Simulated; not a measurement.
# Structure: 1T-CdI₂ bilayer

1T-CdI₂ bilayer; a = 4.243 Å in the plane. The picture shows the structure after relaxing cell and atoms with PBE with D3(BJ) dispersion.

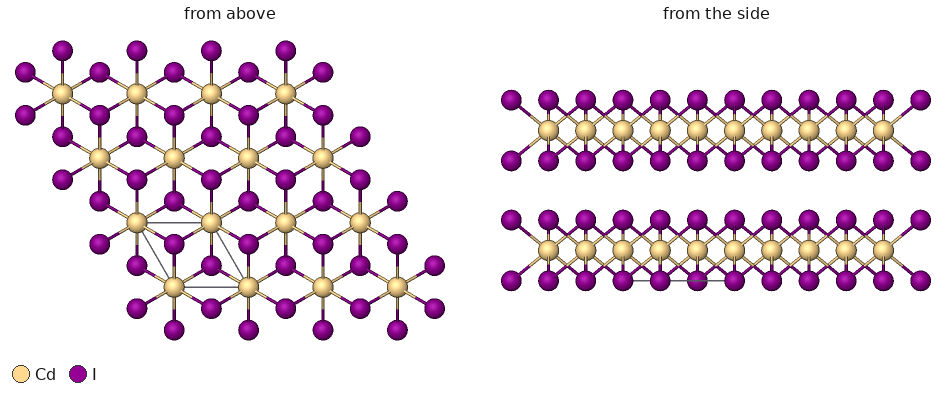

Two layers lie on one another. The gap between them, from the highest nuclei of one to the lowest of the next, measures 3.37 Å, and no bonds cross it. The closest atoms on its two sides are 4.17 Å apart. Around each Cd lie six I, at the corners of a regular octahedron, 3.00 Å away. Seen from above, the upper and lower neighbours of Cd show at different places, turned by about 60°, which tells the octahedron from a prism.

Run time: 2.6 min on 4 threads of Intel Xeon Platinum 8488C (Sapphire Rapids), shared host (cell relaxation, PBE-D3(BJ), CdI2, 6 atoms, k-mesh 12×12×1, cutoff 420 eV).
